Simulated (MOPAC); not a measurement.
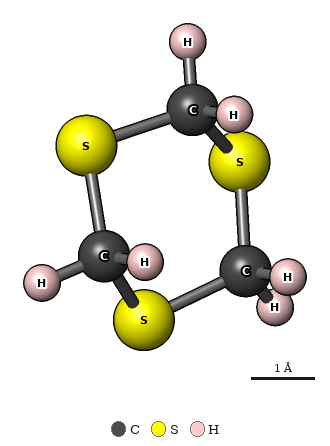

Fig. 1: The structure (ball-and-stick view, seen at a tilt). Bond lengths as drawn: C–H 1.10 to 1.11 Å and C–S 1.82 Å.

# C₃H₆S₃: frequency calculation (part 1 of 3)

The run: frequency calculation of C₃H₆S₃ (1,3,5-trithiane), SMILES C1SCSCS1. Method and program: PM7-, closed shell (MOPAC 23.2.5).

The geometry was optimised with PM7-.

Input (job.mop)
```
PM7- THERMO(200,600,200) FORCE AUX(PRECISION=6) T=10M THREADS=1
job C3H6S3

C     -1.414849 1    -0.714140 1     0.393596 1
S     -0.928613 1    -0.949160 1    -1.349272 1
C      0.837088 1    -0.490162 1    -1.316574 1
S      1.160714 1     1.245853 1    -0.857437 1
C      0.515532 1     1.315136 1     0.847901 1
S     -1.276235 1     1.003074 1     0.994664 1
H     -2.486550 1    -0.995497 1     0.469134 1
H     -0.862686 1    -1.406304 1     1.051855 1
H      1.409772 1    -1.179780 1    -0.673381 1
H      1.224221 1    -0.627333 1    -2.348407 1
H      0.693084 1     2.347458 1     1.217039 1
H      1.086656 1     0.643256 1     1.510982 1
```

Launched with:
```bash
mopac job.mop
```

The program's output
```
MOPAC v23.2.5
PM7- CALCULATION RESULTS

 *  PM7        - The PM7 Hamiltonian to be used
 *  FORCE      - FORCE CALCULATION SPECIFIED
 *  THREADS=1  - MULTI-THREADING NOT USED
 *  AUX        - OUTPUT AUXILIARY INFORMATION
 *  THERMO     - THERMODYNAMIC QUANTITIES TO BE CALCULATED
PM7- THERMO(200,600,200) FORCE AUX(PRECISION=6) T=10M THREADS=1
 job C3H6S3

   ATOM   CHEMICAL          X               Y               Z
  NUMBER   SYMBOL      (ANGSTROMS)     (ANGSTROMS)     (ANGSTROMS)

     1       C         -1.41484900  *  -0.71414000  *   0.39359600  *
     2       S         -0.92861300  *  -0.94916000  *  -1.34927200  *
     3       C          0.83708800  *  -0.49016200  *  -1.31657400  *
     4       S          1.16071400  *   1.24585300  *  -0.85743700  *
     5       C          0.51553200  *   1.31513600  *   0.84790100  *
     6       S         -1.27623500  *   1.00307400  *   0.99466400  *
     7       H         -2.48655000  *  -0.99549700  *   0.46913400  *
     8       H         -0.86268600  *  -1.40630400  *   1.05185500  *
     9       H          1.40977200  *  -1.17978000  *  -0.67338100  *
    10       H          1.22422100  *  -0.62733300  *  -2.34840700  *
    11       H          0.69308400  *   2.34745800  *   1.21703900  *
    12       H          1.08665600  *   0.64325600  *   1.51098200  *

          CARTESIAN COORDINATES

    NO.       ATOM           X           Y           Z

     1         C         -1.4148     -0.7141      0.3936
     2         S         -0.9286     -0.9492     -1.3493
     3         C          0.8371     -0.4902     -1.3166
     4         S          1.1607      1.2459     -0.8574
     5         C          0.5155      1.3151      0.8479
     6         S         -1.2762      1.0031      0.9947
     7         H         -2.4866     -0.9955      0.4691
     8         H         -0.8627     -1.4063      1.0519
     9         H          1.4098     -1.1798     -0.6734
    10         H          1.2242     -0.6273     -2.3484
    11         H          0.6931      2.3475      1.2170
    12         H          1.0867      0.6433      1.5110

           Empirical Formula: C3 H6 S3  =    12 atoms

      MOLECULAR POINT GROUP   :   C3v

      RHF CALCULATION, NO. OF DOUBLY OCCUPIED LEVELS = 18

          HEAT OF FORMATION =      16.964218 KCALS/MOLE

          CARTESIAN COORDINATE DERIVATIVES

   NUMBER  ATOM         X            Y            Z

     1       C      0.008061    -0.000623    -0.000095
     2       S     -0.008622    -0.011564    -0.000787
     3       C     -0.002012     0.024379    -0.002384
     4       S     -0.006900     0.010040    -0.006721
     5       C      0.011920    -0.007047    -0.003925
     6       S     -0.005115    -0.004396     0.001724
     7       H      0.001677     0.001899    -0.004356
     8       H      0.000634    -0.002994     0.016299
     9       H     -0.007786    -0.024454     0.010154
    10       H     -0.001732     0.002421    -0.002342
    11       H     -0.001336    -0.003577    -0.016212
    12       H      0.011212     0.015916     0.008643

 DIPOLE           X         Y         Z       TOTAL
 POINT-CHG.    -0.461     0.570     1.094     1.317
 HYBRID        -0.433     0.535     1.028     1.237
 SUM           -0.894     1.106     2.121     2.554

          GRADIENT NORM =   0.05599

          MOLECULAR WEIGHT =  138.26

          ROTATIONAL CONSTANTS IN CM(-1)

          A =    0.07248898   B =    0.07248243   C =    0.03928058

           PRINCIPAL MOMENTS OF INERTIA IN UNITS OF 10**(-40)*GRAM-CM**2

          A =      386.1656   B =      386.2005   C =      712.6359

          ORIENTATION OF MOLECULE IN FORCE CALCULATION

    NO.       ATOM         X         Y         Z

     1          C      -0.8243   -1.2361    0.8112
     2          S       1.0003   -1.2361    0.8112
     3          C       1.3805    0.5486    0.8112
     4          S       0.8045    1.4463   -0.6692
     5          C      -1.0053    1.2426   -0.5577
     6          S      -1.5827   -0.4847   -0.6685
     7          H      -1.1459   -2.2989    0.8326
     8          H      -1.2168   -0.7721    1.7321
     9          H       1.0075    1.0290    1.7317
    10          H       2.4869    0.6417    0.8335
    11          H      -1.4435    1.7839   -1.4228
    12          H      -1.3999    1.7311    0.3494

    FIRST DERIVATIVES WILL BE USED IN THE CALCULATION OF SECOND DERIVATIVES

          ESTIMATED TIME TO COMPLETE CALCULATION =        0.87 SECONDS

    FOR POINT-GROUP C3v  THERE ARE   6 UNIQUE SYMMETRY FUNCTIONS.

 STEP:   1 TIME =     0.02 SECS, INTEGRAL =      0.02 TIME LEFT:    599.97
 STEP:   2 TIME =     0.02 SECS, INTEGRAL =      0.03 TIME LEFT:    599.96
 STEP:   3 TIME =     0.01 SECS, INTEGRAL =      0.05 TIME LEFT:    599.94
 STEP:   4 TIME =     0.02 SECS, INTEGRAL =      0.06 TIME LEFT:    599.93
 STEP:   5 TIME =     0.02 SECS, INTEGRAL =      0.08 TIME LEFT:    599.91
 STEP:   6 TIME =     0.02 SECS, INTEGRAL =      0.09 TIME LEFT:    599.89
 STEP:   7                       INTEGRAL =      0.09 TIME LEFT:    599.89
 STEP:   8                       INTEGRAL =      0.09 TIME LEFT:    599.89
 STEP:   9                       INTEGRAL =      0.09 TIME LEFT:    599.89
 STEP:  10                       INTEGRAL =      0.09 TIME LEFT:    599.89
 STEP:  11                       INTEGRAL =      0.09 TIME LEFT:    599.89
 STEP:  12                       INTEGRAL =      0.09 TIME LEFT:    599.89
 STEP:  13                       INTEGRAL =      0.09 TIME LEFT:    599.89
 STEP:  14                       INTEGRAL =      0.09 TIME LEFT:    599.89
 STEP:  15                       INTEGRAL =      0.09 TIME LEFT:    599.89
 STEP:  16                       INTEGRAL =      0.09 TIME LEFT:    599.89
 STEP:  17                       INTEGRAL =      0.09 TIME LEFT:    599.89
 STEP:  18                       INTEGRAL =      0.09 TIME LEFT:    599.89
 STEP:  19 TIME =     0.02 SECS, INTEGRAL =      0.11 TIME LEFT:    599.88
 STEP:  20 TIME =     0.01 SECS, INTEGRAL =      0.12 TIME LEFT:    599.86
 STEP:  21 TIME =     0.01 SECS, INTEGRAL =      0.14 TIME LEFT:    599.85
 STEP:  22 TIME =     0.01 SECS, INTEGRAL =      0.15 TIME LEFT:    599.83
 STEP:  23 TIME =     0.01 SECS, INTEGRAL =      0.17 TIME LEFT:    599.82
 STEP:  24 TIME =     0.02 SECS, INTEGRAL =      0.18 TIME LEFT:    599.81
 STEP:  25                       INTEGRAL =      0.18 TIME LEFT:    599.81
 STEP:  26                       INTEGRAL =      0.18 TIME LEFT:    599.81
 STEP:  27                       INTEGRAL =      0.18 TIME LEFT:    599.81
 STEP:  28                       INTEGRAL =      0.18 TIME LEFT:    599.81
 STEP:  29                       INTEGRAL =      0.18 TIME LEFT:    599.81
 STEP:  30                       INTEGRAL =      0.18 TIME LEFT:    599.81
 STEP:  31                       INTEGRAL =      0.18 TIME LEFT:    599.81
 STEP:  32                       INTEGRAL =      0.18 TIME LEFT:    599.81
 STEP:  33                       INTEGRAL =      0.18 TIME LEFT:    599.81
 STEP:  34                       INTEGRAL =      0.18 TIME LEFT:    599.81
 STEP:  35                       INTEGRAL =      0.18 TIME LEFT:    599.81
 STEP:  36                       INTEGRAL =      0.18 TIME LEFT:    599.81

(To convert to Hartree/Bohr^2, multiply by (10^(-21) x N x a0^2)/(4.184 x 627.51) =  0.0642)

           FORCE MATRIX IN MILLIDYNES/ANGSTROM

                  C  1       S  2       C  3       S  4       C  5       S  6
 ------------------------------------------------------------------------------
     C    1   8.382216
     S    2   2.065025   5.155667
     C    3   0.402849   2.064581   8.382216
     S    4   0.046163   0.587912   2.065025   5.155667
     C    5   0.402450   0.046217   0.402849   2.064581   8.382216
     S    6   2.064923   0.587902   0.046163   0.587912   2.065025   5.155667
     H    7   3.321787   0.511466   0.060352   0.007057   0.060392   0.511290
     H    8   3.363919   0.560040   0.027339   0.014040   0.027335   0.559879
     H    9   0.027347   0.559517   3.364287   0.559353   0.027307   0.014042
     H   10   0.060622   0.510684   3.322202   0.510764   0.060616   0.007003
     H   11   0.060616   0.007003   0.060622   0.510684   3.322202   0.510764
     H   12   0.027307   0.014042   0.027347   0.559517   3.364287   0.559353

                  H  7       H  8       H  9       H 10       H 11       H 12
 ------------------------------------------------------------------------------
     H    7   3.978872
     H    8   0.439834   4.019505
     H    9   0.004831   0.009595   4.019505
     H   10   0.012438   0.005032   0.439834   3.978872
     H   11   0.012448   0.005060   0.005032   0.012438   3.978872
     H   12   0.004911   0.009464   0.009595   0.004831   0.439834   4.019505

          HEAT OF FORMATION =      16.964218 KCALS/MOLE

          ZERO POINT ENERGY      49.058 KCAL/MOL

           NORMAL COORDINATE ANALYSIS (Total motion = 1 Angstrom)

   Root No.       1         2         3         4         5         6         7         8

                 1 E       1 E       1 A1      2 E       2 E       2 A1      3 A1      3 E

                 131.9     131.9     223.3     261.4     261.4     376.3     647.8     666.6

           1   -0.0173   -0.0099   -0.0053   -0.0317   -0.0396   -0.0158   -0.0600    0.0869
           2    0.0584   -0.0134    0.0423   -0.0783   -0.0264   -0.0318   -0.0619    0.0436
           3    0.0491   -0.0237    0.0308    0.0397    0.0024    0.0113    0.0733   -0.0680
           4   -0.0188   -0.0096   -0.0042   -0.0438   -0.0436   -0.0300    0.0221   -0.0383
           5   -0.0176    0.0026    0.0052   -0.0247    0.0622    0.0371   -0.0274    0.0158
           6   -0.0102    0.0441   -0.0318   -0.0039   -0.0350   -0.0288   -0.0052    0.0038
           7    0.0415    0.0366   -0.0403   -0.0739    0.0506    0.0344    0.0731   -0.0128
           8   -0.0293   -0.0062    0.0140   -0.0071    0.0355    0.0088    0.0458   -0.0513
           9   -0.0339   -0.0424    0.0308   -0.0383    0.0105    0.0114    0.0733    0.0010
          10   -0.0135   -0.0188   -0.0016    0.0193    0.0532   -0.0239    0.0192    0.0492
          11    0.0349   -0.0040   -0.0300    0.0669    0.0159   -0.0471    0.0125    0.0017
          12    0.0252   -0.0208   -0.0124   -0.0416    0.0077    0.0177   -0.0272   -0.0027
          13   -0.0110   -0.0127   -0.0025    0.0283    0.0526   -0.0199   -0.0709   -0.1017
          14   -0.0135    0.0096    0.0030    0.0105   -0.0698    0.0246    0.0877    0.1021
          15   -0.0178    0.0771    0.0524    0.0050    0.0455   -0.0198   -0.0093    0.0061
          16    0.0248    0.0205    0.0296    0.0621   -0.0405    0.0511   -0.0162    0.0002
          17   -0.0262    0.0070   -0.0047   -0.0058   -0.0486    0.0135   -0.0162   -0.0552
          18   -0.0136   -0.0296   -0.0124    0.0423   -0.0011    0.0177   -0.0272    0.0232
          19   -0.0709    0.0077   -0.0444   -0.0232    0.0259    0.0297   -0.0576    0.1056
          20    0.0776   -0.0196    0.0579   -0.0839   -0.0467   -0.0512   -0.0505    0.0205
          21    0.1533   -0.0547    0.1069   -0.0356    0.0052   -0.0778    0.0748   -0.0396
          22    0.0227   -0.0466    0.0289   -0.0558   -0.0648   -0.0580   -0.0418    0.0466
          23    0.1607   -0.0375    0.1150   -0.1450   -0.0508   -0.1246   -0.0357    0.0221
          24    0.0142   -0.0271    0.0081    0.0617    0.0033    0.0379    0.0548   -0.0586
          25    0.1255    0.1111   -0.1185   -0.1362    0.0937    0.1340    0.0436   -0.0074
          26   -0.0268    0.0291   -0.0042   -0.0122    0.0566    0.0307    0.0334   -0.0162
          27   -0.0009   -0.0305    0.0081   -0.0595    0.0161    0.0379    0.0548   -0.0113
          28    0.0473    0.0420   -0.0474   -0.0761    0.0574    0.0439    0.0614   -0.0053
          29   -0.0720   -0.0472    0.0555   -0.0127   -0.0332   -0.0397    0.0458   -0.0954
          30   -0.1141   -0.1150    0.1069    0.0359   -0.0023   -0.0778    0.0748    0.0292
          31    0.0036   -0.0707   -0.0441   -0.0288    0.0219    0.0285   -0.0673   -0.0990
          32   -0.0292    0.0818    0.0546   -0.0275   -0.0205   -0.0353    0.0832    0.0709
          33   -0.0353    0.1530    0.1087    0.0103    0.0938   -0.0866    0.0010    0.0129
          34   -0.0462    0.0426    0.0409    0.0454    0.0914   -0.0737   -0.0488   -0.0621
          35   -0.0136   -0.0685   -0.0506    0.0154   -0.1205    0.0912    0.0603    0.0724
          36   -0.0329    0.1428    0.0995    0.0100    0.0911   -0.0811    0.0018    0.0194

   Root No.       9        10        11        12        13        14        15        16

                 3 E       4 E       4 E       1 A2      5 E       5 E       4 A1      2 A2

                 666.6     734.7     734.7     760.7     795.3     795.3     870.6     997.7

           1    0.0245    0.0798   -0.0374    0.1073    0.0261    0.0216   -0.0008   -0.0016
           2    0.0518   -0.0355   -0.0076   -0.0313    0.0243   -0.0435    0.0402    0.0005
           3   -0.0867    0.0216   -0.0579    0.0615    0.0294   -0.0045    0.0219   -0.0009
           4   -0.0361   -0.0243    0.0012   -0.0389   -0.0151   -0.0054    0.0083   -0.0024
           5   -0.0453   -0.0089   -0.0209   -0.0314   -0.0057    0.0151   -0.0103   -0.0020
           6   -0.0013   -0.0009    0.0018   -0.0000    0.0009    0.0026   -0.0033   -0.0000
           7    0.0810   -0.0230   -0.0052   -0.0081    0.0461    0.0118   -0.0392    0.0001
           8    0.0568    0.0239    0.0894    0.1115   -0.0022   -0.0366    0.0092   -0.0016
           9    0.1097    0.0329   -0.0523   -0.0615   -0.0259    0.0148    0.0219    0.0009
          10   -0.0245   -0.0247    0.0044    0.0420   -0.0159   -0.0025    0.0073    0.0026
          11    0.0209   -0.0003   -0.0127   -0.0122   -0.0005    0.0067    0.0036   -0.0008
          12   -0.0405   -0.0043    0.0174    0.0241    0.0022   -0.0147   -0.0110    0.0015
          13   -0.0019    0.0776    0.0248   -0.0992    0.0311   -0.0054    0.0023    0.0015
          14   -0.0649    0.0515    0.0428   -0.0802    0.0217   -0.0143   -0.0029    0.0012
          15   -0.0021   -0.0187    0.0377    0.0000    0.0171    0.0507    0.0457    0.0000
          16    0.0193   -0.0124    0.0025   -0.0032   -0.0066   -0.0024   -0.0050   -0.0002
          17    0.0070   -0.0090   -0.0235    0.0437   -0.0099    0.0127   -0.0064    0.0027
          18    0.0334   -0.0112    0.0140   -0.0241   -0.0106   -0.0102   -0.0110   -0.0015
          19   -0.0185    0.0349   -0.1040    0.0565    0.1166   -0.0304    0.0755    0.1459
          20    0.0492   -0.0181    0.0183   -0.0165   -0.0153   -0.0129    0.0066   -0.0425
          21   -0.0962    0.1074    0.0723    0.0323   -0.0843    0.1589   -0.1283    0.0836
          22    0.0306    0.0819    0.0335    0.0745   -0.0622    0.0609   -0.0592   -0.1303
          23    0.0216    0.0517    0.1043   -0.0217   -0.0965    0.1160   -0.0953    0.0379
          24   -0.0554   -0.0145   -0.0736    0.0427    0.0455   -0.0598    0.0549   -0.0747
          25    0.0408    0.1274   -0.0119   -0.0056   -0.1609   -0.0325    0.1055    0.0098
          26    0.0450    0.0506    0.0488    0.0774   -0.0535   -0.0025    0.0380   -0.1353
          27    0.0794    0.0671   -0.0329   -0.0427   -0.0721   -0.0188    0.0549    0.0747
          28    0.0605   -0.0094   -0.0060   -0.0043    0.0189    0.0091   -0.0223   -0.0110
          29    0.0384   -0.0608    0.0941    0.0587    0.1089   -0.0518   -0.0724    0.1516
          30    0.0998   -0.1223   -0.0421   -0.0324    0.1626    0.0728   -0.1283   -0.0837
          31   -0.0465    0.0390    0.1014   -0.0522    0.0951    0.0839    0.0835   -0.1349
          32   -0.0894    0.0981   -0.0525   -0.0422    0.0045   -0.1463   -0.1032   -0.1091
          33   -0.0044    0.0321   -0.0650    0.0000   -0.0322   -0.0954   -0.0677    0.0000
          34    0.0144    0.0810   -0.0600   -0.0689   -0.0412   -0.1001   -0.0727    0.1204
          35   -0.0304   -0.0159    0.1161   -0.0557    0.0374    0.1285    0.0899    0.0974
          36   -0.0067    0.0247   -0.0500    0.0000   -0.0263   -0.0778   -0.0473   -0.0000

   Root No.      17        18        19        20        21        22        23        24

                 6 E       6 E       3 A2      7 E       7 E       8 E       8 E       5 A1

                1034.4    1034.4    1186.9    1190.7    1190.7    1251.2    1251.2    1262.0
```

A run of the MOPAC calculation behind this (12 atoms in its input) took 0.38 s on one thread of Arm Neoverse N1. The host was shared with other jobs, which can slow a run.
